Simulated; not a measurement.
**Molecular dynamics of TaH4Cl2O3F (part 1 of 3)**

TaH4Cl2O3F, computed with RKS PBE-D4/def2-SVP.

It belongs to a series of runs on one base structure; here: dynamics from the highest image of the converged band.

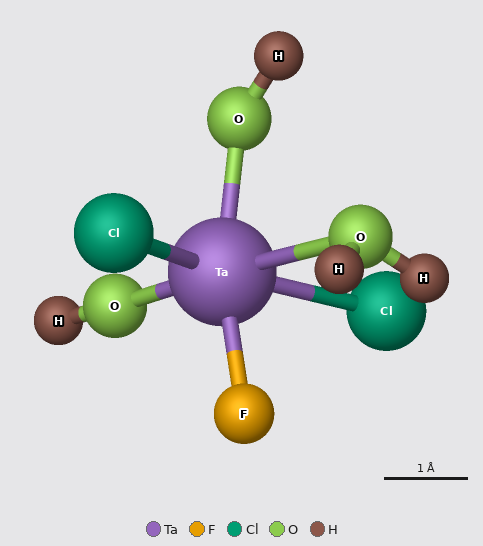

**Figure 1.** The starting structure (ball-and-stick view, seen at a tilt). Sticks mark near contacts. Bond lengths as drawn: Cl–Ta 2.39 to 2.40 Å, F–Ta 1.92 Å, H–O 0.97 to 0.98 Å and O–Ta 1.86 to 2.34 Å.

Input file:
```yaml
crystal:
  periodic: [false, false, false]
  atoms:
    - { symbol: Ta, position_ang: [-0.066844, -0.063257, -0.056731] }
    - { symbol: F, position_ang: [1.644432, -0.861667, -0.410065] }
    - { symbol: Cl, position_ang: [0.91761, 0.659287, 1.997] }
    - { symbol: Cl, position_ang: [-0.39564, -0.15803, -2.435588] }
    - { symbol: O, position_ang: [-1.413022, 1.273336, 0.100885] }
    - { symbol: H, position_ang: [-1.515315, 2.234248, 0.013457] }
    - { symbol: O, position_ang: [-1.024098, -1.558168, 0.489738] }
    - { symbol: H, position_ang: [-1.54572, -2.312733, 0.791244] }
    - { symbol: O, position_ang: [1.197432, 1.762713, -0.805645] }
    - { symbol: H, position_ang: [1.389927, 1.565666, -1.747861] }
    - { symbol: H, position_ang: [2.057341, 1.768106, -0.337135] }
basis:
  gaussian: { orbitals: def2-SVP }
hamiltonian:
  xc: pbe
  dispersion: d4
md:
  timestep: 0.5
  n_steps: 200
  ensemble: nve
  temperature: 100.0
  initial_velocities: maxwell_boltzmann
  seed: 8637
```

Run on 4 threads of Arm Neoverse V1, 24 GiB of memory available, shared host.

Launched with:
```bash
dft run input.yaml --threads 4 --pin off --max-ram 5120MiB --backend cpu --events-out ev --progress --plain --runs-dir out
```

Log:
```
Engine: dft, aarch64-unknown-linux-gnu
Functional definition: PBE
  parameter kappa = 0.804
  parameter beta = 0.06672455060314922
  exchange = pbe_x(kappa = kappa, mu = beta*pi^2/3)
  correlation = pbe_c(beta = beta)
1503 factors; their error is unknown
mean field evaluation 1: about -35479.5682 eV, gradient 9.8e1 eV
mean field evaluation 2: about -35218.5643 eV, gradient 3.3e2 eV
mean field evaluation 4: about -35494.2514 eV, gradient 3.3e1 eV
mean field evaluation 8: about -35496.2560 eV, gradient 1.3e0 eV
mean field evaluation 16: about -35496.1867 eV, gradient 5.2e-3 eV
mean field -35496.18668426 eV, -1304.4608004669 hartree, gradient 5.5e-5 eV, S^2 0.000000; 0 other end points of the search recorded, 0 dependent functions left out
the calculation of the forces begins
reference -35496.18675351 eV, -1304.4608030119 hartree; 42, 42 occupied and 102, 102 virtual orbitals, 1503 factors
md step     0: t =     0.00 fs  T =   100.0 K  F+E_penalty+E_count = -35496.48408599 eV  E_kin = 0.116334 eV  conserved = -35496.36775199 eV  (33 SCF iters)
these checks for a lower state are left out or cut short: starts, cluster_reference, orbital_swaps, neighbouring_geometries, increment
1503 factors; their error is unknown
mean field -35496.18460108 eV, -1304.4607239117 hartree, gradient 1.8e-5 eV, S^2 0.000000; 0 other end points of the search recorded, 0 dependent functions left out
the calculation of the forces begins
reference -35496.18467031 eV, -1304.4607264556 hartree; 42, 42 occupied and 102, 102 virtual orbitals, 1503 factors
md step     1: t =     0.50 fs  T =    98.2 K  F+E_penalty+E_count = -35496.48195028 eV  E_kin = 0.114263 eV  conserved = -35496.36768685 eV  (32 SCF iters)
[... from here on the SCF iterations and repeated set-up lines of each step are left out, up to the last step ...]
md step     2: t =     1.00 fs  T =    93.8 K  F+E_penalty+E_count = -35496.47666224 eV  E_kin = 0.109125 eV  conserved = -35496.36753733 eV  (32 SCF iters)
md step     3: t =     1.50 fs  T =    88.7 K  F+E_penalty+E_count = -35496.47053296 eV  E_kin = 0.103157 eV  conserved = -35496.36737570 eV  (32 SCF iters)
md step     4: t =     2.00 fs  T =    84.9 K  F+E_penalty+E_count = -35496.46608469 eV  E_kin = 0.098814 eV  conserved = -35496.36727069 eV  (32 SCF iters)
md step     5: t =     2.50 fs  T =    84.0 K  F+E_penalty+E_count = -35496.46496467 eV  E_kin = 0.097701 eV  conserved = -35496.36726346 eV  (31 SCF iters)
md step     6: t =     3.00 fs  T =    85.9 K  F+E_penalty+E_count = -35496.46728640 eV  E_kin = 0.099930 eV  conserved = -35496.36735656 eV  (32 SCF iters)
md step     7: t =     3.50 fs  T =    89.5 K  F+E_penalty+E_count = -35496.47158987 eV  E_kin = 0.104077 eV  conserved = -35496.36751301 eV  (33 SCF iters)
md step     8: t =     4.00 fs  T =    92.6 K  F+E_penalty+E_count = -35496.47543358 eV  E_kin = 0.107767 eV  conserved = -35496.36766625 eV  (33 SCF iters)
md step     9: t =     4.50 fs  T =    93.4 K  F+E_penalty+E_count = -35496.47644819 eV  E_kin = 0.108705 eV  conserved = -35496.36774274 eV  (33 SCF iters)
md step    10: t =     5.00 fs  T =    90.9 K  F+E_penalty+E_count = -35496.47347825 eV  E_kin = 0.105782 eV  conserved = -35496.36769628 eV  (33 SCF iters)
md step    11: t =     5.50 fs  T =    85.7 K  F+E_penalty+E_count = -35496.46727491 eV  E_kin = 0.099734 eV  conserved = -35496.36754041 eV  (32 SCF iters)
md step    12: t =     6.00 fs  T =    79.9 K  F+E_penalty+E_count = -35496.46025878 eV  E_kin = 0.092905 eV  conserved = -35496.36735366 eV  (33 SCF iters)
md step    13: t =     6.50 fs  T =    75.7 K  F+E_penalty+E_count = -35496.45530172 eV  E_kin = 0.088061 eV  conserved = -35496.36724071 eV  (32 SCF iters)
md step    14: t =     7.00 fs  T =    74.7 K  F+E_penalty+E_count = -35496.45413681 eV  E_kin = 0.086871 eV  conserved = -35496.36726592 eV  (31 SCF iters)
md step    15: t =     7.50 fs  T =    76.5 K  F+E_penalty+E_count = -35496.45638613 eV  E_kin = 0.088976 eV  conserved = -35496.36741013 eV  (33 SCF iters)
md step    16: t =     8.00 fs  T =    79.3 K  F+E_penalty+E_count = -35496.45984203 eV  E_kin = 0.092255 eV  conserved = -35496.36758733 eV  (32 SCF iters)
md step    17: t =     8.50 fs  T =    80.9 K  F+E_penalty+E_count = -35496.46176770 eV  E_kin = 0.094065 eV  conserved = -35496.36770269 eV  (32 SCF iters)
md step    18: t =     9.00 fs  T =    79.6 K  F+E_penalty+E_count = -35496.46035096 eV  E_kin = 0.092645 eV  conserved = -35496.36770592 eV  (32 SCF iters)
md step    19: t =     9.50 fs  T =    75.6 K  F+E_penalty+E_count = -35496.45550263 eV  E_kin = 0.087896 eV  conserved = -35496.36760703 eV  (32 SCF iters)
md step    20: t =    10.00 fs  T =    69.9 K  F+E_penalty+E_count = -35496.44872895 eV  E_kin = 0.081270 eV  conserved = -35496.36745941 eV  (34 SCF iters)
md step    21: t =    10.50 fs  T =    64.5 K  F+E_penalty+E_count = -35496.44231672 eV  E_kin = 0.074987 eV  conserved = -35496.36732947 eV  (32 SCF iters)
md step    22: t =    11.00 fs  T =    61.0 K  F+E_penalty+E_count = -35496.43829192 eV  E_kin = 0.071022 eV  conserved = -35496.36727036 eV  (31 SCF iters)
md step    23: t =    11.50 fs  T =    60.4 K  F+E_penalty+E_count = -35496.43757652 eV  E_kin = 0.070271 eV  conserved = -35496.36730507 eV  (32 SCF iters)
md step    24: t =    12.00 fs  T =    62.1 K  F+E_penalty+E_count = -35496.43962478 eV  E_kin = 0.072206 eV  conserved = -35496.36741910 eV  (32 SCF iters)
md step    25: t =    12.50 fs  T =    64.5 K  F+E_penalty+E_count = -35496.44265673 eV  E_kin = 0.075093 eV  conserved = -35496.36756405 eV  (33 SCF iters)
md step    26: t =    13.00 fs  T =    66.0 K  F+E_penalty+E_count = -35496.44442824 eV  E_kin = 0.076755 eV  conserved = -35496.36767289 eV  (32 SCF iters)
md step    27: t =    13.50 fs  T =    65.0 K  F+E_penalty+E_count = -35496.44327717 eV  E_kin = 0.075588 eV  conserved = -35496.36768896 eV  (33 SCF iters)
md step    28: t =    14.00 fs  T =    61.4 K  F+E_penalty+E_count = -35496.43898892 eV  E_kin = 0.071391 eV  conserved = -35496.36759841 eV  (32 SCF iters)
md step    29: t =    14.50 fs  T =    56.3 K  F+E_penalty+E_count = -35496.43298528 eV  E_kin = 0.065539 eV  conserved = -35496.36744671 eV  (32 SCF iters)
md step    30: t =    15.00 fs  T =    51.8 K  F+E_penalty+E_count = -35496.42761320 eV  E_kin = 0.060295 eV  conserved = -35496.36731777 eV  (33 SCF iters)
md step    31: t =    15.50 fs  T =    49.5 K  F+E_penalty+E_count = -35496.42486413 eV  E_kin = 0.057582 eV  conserved = -35496.36728234 eV  (32 SCF iters)
md step    32: t =    16.00 fs  T =    49.8 K  F+E_penalty+E_count = -35496.42529710 eV  E_kin = 0.057944 eV  conserved = -35496.36735345 eV  (32 SCF iters)
md step    33: t =    16.50 fs  T =    51.9 K  F+E_penalty+E_count = -35496.42783072 eV  E_kin = 0.060347 eV  conserved = -35496.36748343 eV  (32 SCF iters)
md step    34: t =    17.00 fs  T =    54.0 K  F+E_penalty+E_count = -35496.43045681 eV  E_kin = 0.062857 eV  conserved = -35496.36760010 eV  (32 SCF iters)
md step    35: t =    17.50 fs  T =    54.8 K  F+E_penalty+E_count = -35496.43134623 eV  E_kin = 0.063697 eV  conserved = -35496.36764895 eV  (33 SCF iters)
md step    36: t =    18.00 fs  T =    53.4 K  F+E_penalty+E_count = -35496.42970508 eV  E_kin = 0.062090 eV  conserved = -35496.36761508 eV  (32 SCF iters)
md step    37: t =    18.50 fs  T =    50.3 K  F+E_penalty+E_count = -35496.42602649 eV  E_kin = 0.058505 eV  conserved = -35496.36752143 eV  (32 SCF iters)
md step    38: t =    19.00 fs  T =    46.7 K  F+E_penalty+E_count = -35496.42174671 eV  E_kin = 0.054334 eV  conserved = -35496.36741302 eV  (32 SCF iters)
md step    39: t =    19.50 fs  T =    44.0 K  F+E_penalty+E_count = -35496.41854355 eV  E_kin = 0.051206 eV  conserved = -35496.36733721 eV  (33 SCF iters)
md step    40: t =    20.00 fs  T =    43.2 K  F+E_penalty+E_count = -35496.41759062 eV  E_kin = 0.050264 eV  conserved = -35496.36732635 eV  (32 SCF iters)
md step    41: t =    20.50 fs  T =    44.4 K  F+E_penalty+E_count = -35496.41905111 eV  E_kin = 0.051666 eV  conserved = -35496.36738528 eV  (32 SCF iters)
md step    42: t =    21.00 fs  T =    46.9 K  F+E_penalty+E_count = -35496.42200587 eV  E_kin = 0.054518 eV  conserved = -35496.36748784 eV  (34 SCF iters)
md step    43: t =    21.50 fs  T =    49.2 K  F+E_penalty+E_count = -35496.42486756 eV  E_kin = 0.057282 eV  conserved = -35496.36758566 eV  (32 SCF iters)
md step    44: t =    22.00 fs  T =    50.3 K  F+E_penalty+E_count = -35496.42614014 eV  E_kin = 0.058512 eV  conserved = -35496.36762823 eV  (32 SCF iters)
md step    45: t =    22.50 fs  T =    49.5 K  F+E_penalty+E_count = -35496.42518951 eV  E_kin = 0.057598 eV  conserved = -35496.36759190 eV  (32 SCF iters)
md step    46: t =    23.00 fs  T =    47.4 K  F+E_penalty+E_count = -35496.42259186 eV  E_kin = 0.055094 eV  conserved = -35496.36749811 eV  (33 SCF iters)
md step    47: t =    23.50 fs  T =    45.0 K  F+E_penalty+E_count = -35496.41979688 eV  E_kin = 0.052393 eV  conserved = -35496.36740346 eV  (32 SCF iters)
md step    48: t =    24.00 fs  T =    43.8 K  F+E_penalty+E_count = -35496.41826821 eV  E_kin = 0.050906 eV  conserved = -35496.36736212 eV  (31 SCF iters)
md step    49: t =    24.50 fs  T =    44.1 K  F+E_penalty+E_count = -35496.41865951 eV  E_kin = 0.051269 eV  conserved = -35496.36739039 eV  (33 SCF iters)
md step    50: t =    25.00 fs  T =    45.6 K  F+E_penalty+E_count = -35496.42055556 eV  E_kin = 0.053094 eV  conserved = -35496.36746201 eV  (33 SCF iters)
md step    51: t =    25.50 fs  T =    47.6 K  F+E_penalty+E_count = -35496.42285507 eV  E_kin = 0.055321 eV  conserved = -35496.36753358 eV  (32 SCF iters)
md step    52: t =    26.00 fs  T =    48.9 K  F+E_penalty+E_count = -35496.42443313 eV  E_kin = 0.056861 eV  conserved = -35496.36757203 eV  (33 SCF iters)
md step    53: t =    26.50 fs  T =    49.1 K  F+E_penalty+E_count = -35496.42466669 eV  E_kin = 0.057101 eV  conserved = -35496.36756568 eV  (33 SCF iters)
md step    54: t =    27.00 fs  T =    48.2 K  F+E_penalty+E_count = -35496.42363400 eV  E_kin = 0.056112 eV  conserved = -35496.36752195 eV  (32 SCF iters)
md step    55: t =    27.50 fs  T =    46.9 K  F+E_penalty+E_count = -35496.42200690 eV  E_kin = 0.054546 eV  conserved = -35496.36746085 eV  (33 SCF iters)
md step    56: t =    28.00 fs  T =    45.8 K  F+E_penalty+E_count = -35496.42073245 eV  E_kin = 0.053324 eV  conserved = -35496.36740853 eV  (32 SCF iters)
md step    57: t =    28.50 fs  T =    45.8 K  F+E_penalty+E_count = -35496.42061737 eV  E_kin = 0.053229 eV  conserved = -35496.36738875 eV  (32 SCF iters)
md step    58: t =    29.00 fs  T =    46.9 K  F+E_penalty+E_count = -35496.42195723 eV  E_kin = 0.054545 eV  conserved = -35496.36741264 eV  (32 SCF iters)
md step    59: t =    29.50 fs  T =    48.9 K  F+E_penalty+E_count = -35496.42437099 eV  E_kin = 0.056900 eV  conserved = -35496.36747086 eV  (32 SCF iters)
md step    60: t =    30.00 fs  T =    51.1 K  F+E_penalty+E_count = -35496.42695656 eV  E_kin = 0.059423 eV  conserved = -35496.36753404 eV  (31 SCF iters)
md step    61: t =    30.50 fs  T =    52.6 K  F+E_penalty+E_count = -35496.42874908 eV  E_kin = 0.061183 eV  conserved = -35496.36756581 eV  (32 SCF iters)
md step    62: t =    31.00 fs  T =    53.1 K  F+E_penalty+E_count = -35496.42927366 eV  E_kin = 0.061728 eV  conserved = -35496.36754523 eV  (32 SCF iters)
md step    63: t =    31.50 fs  T =    52.8 K  F+E_penalty+E_count = -35496.42885163 eV  E_kin = 0.061366 eV  conserved = -35496.36748515 eV  (32 SCF iters)
md step    64: t =    32.00 fs  T =    52.4 K  F+E_penalty+E_count = -35496.42839742 eV  E_kin = 0.060970 eV  conserved = -35496.36742750 eV  (34 SCF iters)
md step    65: t =    32.50 fs  T =    52.8 K  F+E_penalty+E_count = -35496.42878613 eV  E_kin = 0.061373 eV  conserved = -35496.36741349 eV  (32 SCF iters)
md step    66: t =    33.00 fs  T =    54.0 K  F+E_penalty+E_count = -35496.43024249 eV  E_kin = 0.062792 eV  conserved = -35496.36745010 eV  (32 SCF iters)
md step    67: t =    33.50 fs  T =    55.6 K  F+E_penalty+E_count = -35496.43223046 eV  E_kin = 0.064723 eV  conserved = -35496.36750709 eV  (32 SCF iters)
md step    68: t =    34.00 fs  T =    57.0 K  F+E_penalty+E_count = -35496.43389374 eV  E_kin = 0.066349 eV  conserved = -35496.36754514 eV  (33 SCF iters)
md step    69: t =    34.50 fs  T =    57.7 K  F+E_penalty+E_count = -35496.43464386 eV  E_kin = 0.067098 eV  conserved = -35496.36754571 eV  (32 SCF iters)
md step    70: t =    35.00 fs  T =    57.5 K  F+E_penalty+E_count = -35496.43445608 eV  E_kin = 0.066939 eV  conserved = -35496.36751669 eV  (33 SCF iters)
md step    71: t =    35.50 fs  T =    57.0 K  F+E_penalty+E_count = -35496.43377123 eV  E_kin = 0.066293 eV  conserved = -35496.36747778 eV  (33 SCF iters)
md step    72: t =    36.00 fs  T =    56.5 K  F+E_penalty+E_count = -35496.43320150 eV  E_kin = 0.065756 eV  conserved = -35496.36744565 eV  (32 SCF iters)
md step    73: t =    36.50 fs  T =    56.6 K  F+E_penalty+E_count = -35496.43326135 eV  E_kin = 0.065831 eV  conserved = -35496.36742993 eV  (32 SCF iters)
md step    74: t =    37.00 fs  T =    57.4 K  F+E_penalty+E_count = -35496.43420099 eV  E_kin = 0.066766 eV  conserved = -35496.36743533 eV  (32 SCF iters)
md step    75: t =    37.50 fs  T =    58.8 K  F+E_penalty+E_count = -35496.43592380 eV  E_kin = 0.068461 eV  conserved = -35496.36746260 eV  (32 SCF iters)
md step    76: t =    38.00 fs  T =    60.6 K  F+E_penalty+E_count = -35496.43798410 eV  E_kin = 0.070480 eV  conserved = -35496.36750432 eV  (32 SCF iters)
md step    77: t =    38.50 fs  T =    62.0 K  F+E_penalty+E_count = -35496.43971817 eV  E_kin = 0.072176 eV  conserved = -35496.36754204 eV  (31 SCF iters)
md step    78: t =    39.00 fs  T =    62.7 K  F+E_penalty+E_count = -35496.44054000 eV  E_kin = 0.072988 eV  conserved = -35496.36755162 eV  (32 SCF iters)
md step    79: t =    39.50 fs  T =    62.6 K  F+E_penalty+E_count = -35496.44031007 eV  E_kin = 0.072792 eV  conserved = -35496.36751841 eV  (32 SCF iters)
md step    80: t =    40.00 fs  T =    62.0 K  F+E_penalty+E_count = -35496.43954052 eV  E_kin = 0.072085 eV  conserved = -35496.36745503 eV  (32 SCF iters)
md step    81: t =    40.50 fs  T =    61.7 K  F+E_penalty+E_count = -35496.43918934 eV  E_kin = 0.071788 eV  conserved = -35496.36740097 eV  (32 SCF iters)
md step    82: t =    41.00 fs  T =    62.5 K  F+E_penalty+E_count = -35496.44005481 eV  E_kin = 0.072656 eV  conserved = -35496.36739925 eV  (32 SCF iters)
md step    83: t =    41.50 fs  T =    64.2 K  F+E_penalty+E_count = -35496.44214770 eV  E_kin = 0.074689 eV  conserved = -35496.36745899 eV  (31 SCF iters)
md step    84: t =    42.00 fs  T =    66.2 K  F+E_penalty+E_count = -35496.44456670 eV  E_kin = 0.077023 eV  conserved = -35496.36754363 eV  (32 SCF iters)
md step    85: t =    42.50 fs  T =    67.4 K  F+E_penalty+E_count = -35496.44604343 eV  E_kin = 0.078445 eV  conserved = -35496.36759794 eV  (32 SCF iters)
md step    86: t =    43.00 fs  T =    67.2 K  F+E_penalty+E_count = -35496.44576455 eV  E_kin = 0.078175 eV  conserved = -35496.36758961 eV  (34 SCF iters)
md step    87: t =    43.50 fs  T =    65.6 K  F+E_penalty+E_count = -35496.44386177 eV  E_kin = 0.076333 eV  conserved = -35496.36752881 eV  (31 SCF iters)
md step    88: t =    44.00 fs  T =    63.5 K  F+E_penalty+E_count = -35496.44127377 eV  E_kin = 0.073820 eV  conserved = -35496.36745384 eV  (32 SCF iters)
md step    89: t =    44.50 fs  T =    61.7 K  F+E_penalty+E_count = -35496.43917390 eV  E_kin = 0.071771 eV  conserved = -35496.36740253 eV  (31 SCF iters)
md step    90: t =    45.00 fs  T =    61.0 K  F+E_penalty+E_count = -35496.43838374 eV  E_kin = 0.070991 eV  conserved = -35496.36739323 eV  (32 SCF iters)
md step    91: t =    45.50 fs  T =    61.6 K  F+E_penalty+E_count = -35496.43906985 eV  E_kin = 0.071646 eV  conserved = -35496.36742341 eV  (32 SCF iters)
md step    92: t =    46.00 fs  T =    63.0 K  F+E_penalty+E_count = -35496.44076372 eV  E_kin = 0.073285 eV  conserved = -35496.36747826 eV  (32 SCF iters)
md step    93: t =    46.50 fs  T =    64.5 K  F+E_penalty+E_count = -35496.44258938 eV  E_kin = 0.075051 eV  conserved = -35496.36753829 eV  (31 SCF iters)
md step    94: t =    47.00 fs  T =    65.3 K  F+E_penalty+E_count = -35496.44358397 eV  E_kin = 0.076002 eV  conserved = -35496.36758152 eV  (32 SCF iters)
md step    95: t =    47.50 fs  T =    64.9 K  F+E_penalty+E_count = -35496.44305816 eV  E_kin = 0.075472 eV  conserved = -35496.36758637 eV  (33 SCF iters)
md step    96: t =    48.00 fs  T =    63.1 K  F+E_penalty+E_count = -35496.44093610 eV  E_kin = 0.073395 eV  conserved = -35496.36754070 eV  (33 SCF iters)
md step    97: t =    48.50 fs  T =    60.6 K  F+E_penalty+E_count = -35496.43792784 eV  E_kin = 0.070472 eV  conserved = -35496.36745583 eV  (32 SCF iters)
md step    98: t =    49.00 fs  T =    58.4 K  F+E_penalty+E_count = -35496.43533147 eV  E_kin = 0.067959 eV  conserved = -35496.36737242 eV  (31 SCF iters)
md step    99: t =    49.50 fs  T =    57.6 K  F+E_penalty+E_count = -35496.43440106 eV  E_kin = 0.067058 eV  conserved = -35496.36734310 eV  (31 SCF iters)
md step   100: t =    50.00 fs  T =    58.6 K  F+E_penalty+E_count = -35496.43555795 eV  E_kin = 0.068162 eV  conserved = -35496.36739562 eV  (32 SCF iters)
md step   101: t =    50.50 fs  T =    60.6 K  F+E_penalty+E_count = -35496.43799006 eV  E_kin = 0.070484 eV  conserved = -35496.36750585 eV  (32 SCF iters)
md step   102: t =    51.00 fs  T =    62.2 K  F+E_penalty+E_count = -35496.44002526 eV  E_kin = 0.072416 eV  conserved = -35496.36760920 eV  (32 SCF iters)
md step   103: t =    51.50 fs  T =    62.3 K  F+E_penalty+E_count = -35496.44010279 eV  E_kin = 0.072459 eV  conserved = -35496.36764420 eV  (33 SCF iters)
md step   104: t =    52.00 fs  T =    60.3 K  F+E_penalty+E_count = -35496.43769645 eV  E_kin = 0.070103 eV  conserved = -35496.36759326 eV  (32 SCF iters)
md step   105: t =    52.50 fs  T =    56.8 K  F+E_penalty+E_count = -35496.43359011 eV  E_kin = 0.066101 eV  conserved = -35496.36748885 eV  (32 SCF iters)
md step   106: t =    53.00 fs  T =    53.3 K  F+E_penalty+E_count = -35496.42939751 eV  E_kin = 0.062010 eV  conserved = -35496.36738772 eV  (32 SCF iters)
```

The PBE-D4/def2-SVP dynamics run behind this (11 atoms in its input) took 8.3 min of wall time on 4 threads of Arm Neoverse V1. The machine was shared with other jobs. The program was a development build.
